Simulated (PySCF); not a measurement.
# C₅H₁₀ClFSi₂: what the fields show

Input

```
{"job": {"kind": "nmr", "xc": "PBE0", "basis": "pcSseg-1"}, "charge": 0, "multiplicity": 1}
C     -4.033951    -0.070034     0.022202
C     -2.941848    -0.278758    -0.689641
C     -1.612989    -0.629197    -0.109776
Si    -0.401813     0.847846    -0.192910
Cl    -0.084814     1.379573    -2.117385
C      1.271469     0.311871     0.530384
F      1.179669    -0.022300     1.852275
C      2.455093     0.226472    -0.063879
Si     4.069485    -0.325252     0.741193
H     -4.972902     0.190222    -0.434620
H     -4.034386    -0.161058     1.096313
H     -2.965009    -0.177618    -1.766762
H     -1.189462    -1.473142    -0.659998
H     -1.732723    -0.938890     0.928793
H     -0.915273     2.001824     0.543861
H      2.475038     0.502574    -1.108181
H      3.889513    -0.514313     2.176415
H      4.474276    -1.581168     0.101250
H      5.060821     0.720597     0.472617
```

Command:

```sh
OMP_NUM_THREADS=1 python probes_run.py task.json out
```

Geometry: GFN2-xTB.

Level of theory: PySCF 2.14.0, PBE0/pcSseg-1, SCF density, gas phase, non-relativistic.

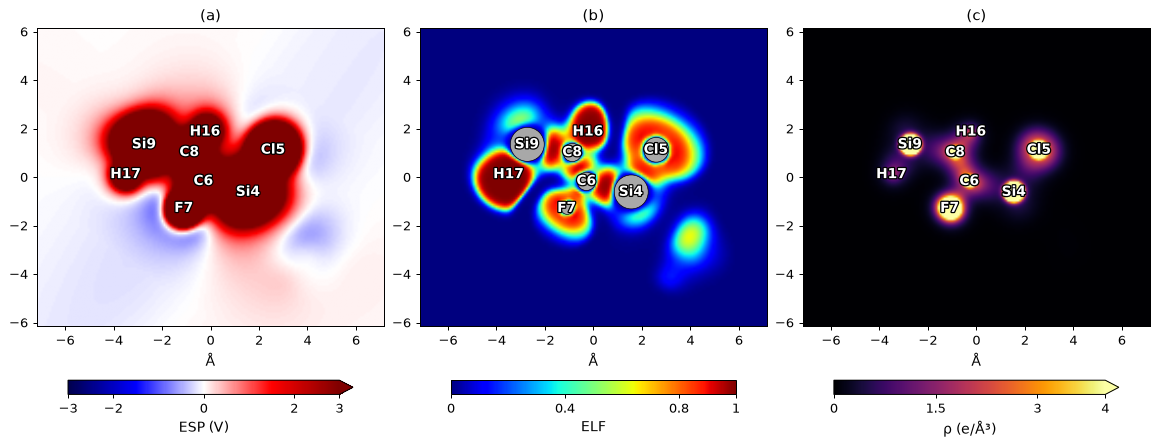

Figure 1. (a) molecular electrostatic potential; (b) electron localisation function; (c) electron density on the plane of atoms Si4, C6 and C8. Grey discs cover the atomic cores in the ELF map.

> What do the fields say about this system?

The section cuts through Si, Cl, C, F and H sites.
C–C (1.33 Å): the density is about 2.3 e/Å³ at the midpoint; the ELF peaks at about 0.90 between the atoms (a short, multiple covalent bond).
C–F (1.37 Å): the density is about 2.1 e/Å³ at the midpoint, with its minimum of 1.7 e/Å³ about 0.5 Å from C; the ELF peaks at about 0.85 between the atoms (a polar covalent bond).
C–Si (1.89 Å): ρ at the midpoint is about 0.91 e/Å³; the ELF peaks at about 0.95 between the atoms: a covalent bond.
Si–Cl (2.02 Å): the density is about 0.96 e/Å³ at the midpoint; the ELF peaks at about 0.90 between the atoms (a shared but strongly polarised pair).
C–H (1.08 Å): the density is about 2 e/Å³ at the midpoint; the ELF climbs to about 1 towards the hydrogen, as it does in any bond to H: an ordinary covalent bond to hydrogen.
The ELF also peaks beside Cl5, away from the bonds: lone-pair regions.
In this plane, outside the dense part of the molecule, the potential is most negative (−0.8 V) near F7.

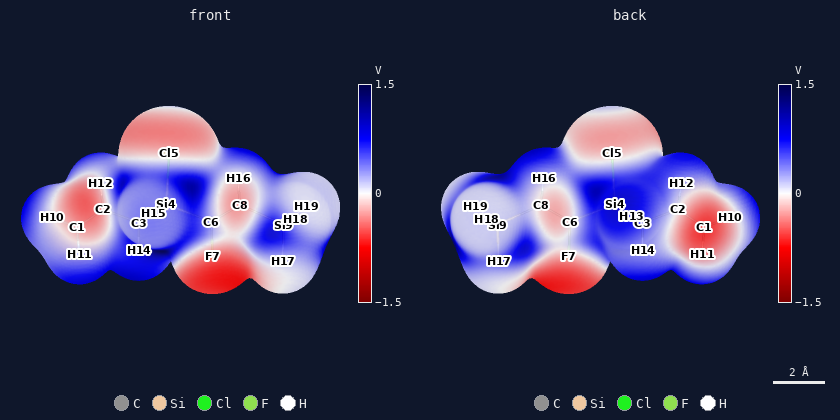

Figure 2. The molecular electrostatic potential painted on the density surface at 0.002 e/bohr³, seen from the front and from behind; the colour scale runs from red (negative) to blue (positive).

> Where is the surface potential most negative and most positive?

The most negative region (about −0.7 V) lies over F7, the most positive (about +1.2 V) over Si4 and Si9.

Time and hardware: the PBE0/pcSseg-1 NMR shielding run behind this (19 atoms in its input) needed 2.8 min (wall time) on one thread of Intel Xeon at 2.5 GHz, with a peak memory of 1 GiB. The host was shared with other jobs, which can slow a run.
